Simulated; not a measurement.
# Cu/BN/Zn, plane by plane

A film of BN between Cu and Zn, with empty space beyond the electrodes. The atoms were relaxed with PBE.

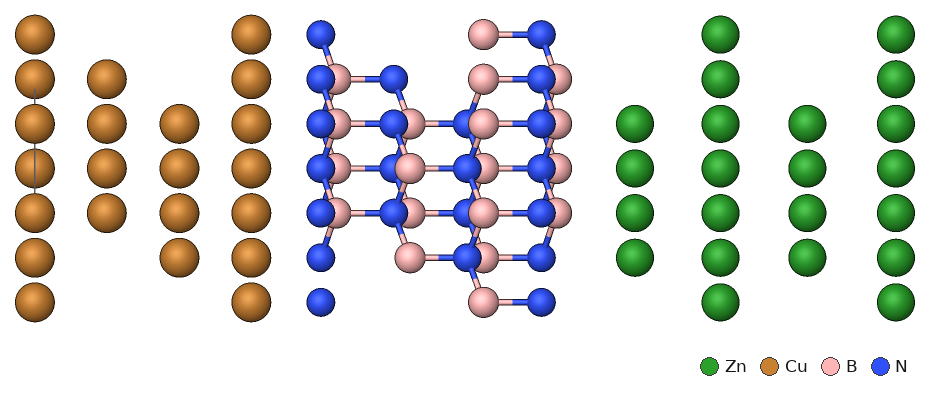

BN has the zinc-blende structure here. Left to right the picture shows four planes of Cu, eight planes that each hold B or N, and four planes of Zn. From its first to its last plane the BN film measures 6.78 Å. Next to it the electrodes' nearest planes stand 2.00 Å away on the left and 2.26 Å on the right. To share one net in the plane, the materials are stretched (+) or compressed (−) along the interface: Zn by −3.5 %.

```
plane  atoms  distance to the next (Å)
    1   1 Cu                      2.07
    2   1 Cu                      2.09
    3   1 Cu                      2.07
    4   1 Cu                      2.00
    5    1 N                      0.43
    6    1 B                      1.66
    7    1 N                      0.47
    8    1 B                      1.64
    9    1 N                      0.47
   10    1 B                      1.66
   11    1 N                      0.44
   12    1 B                      2.26
   13   1 Zn                      2.46
   14   1 Zn                      2.50
   15   1 Zn                      2.55
   16   1 Zn
```

Cost of the run (relaxation of atoms, PBE, ZnCuBN, 16 atoms, k-mesh 12×12×1, cutoff 420 eV): 2.1 min of wall time on 4 threads of Arm Neoverse V1, shared host.
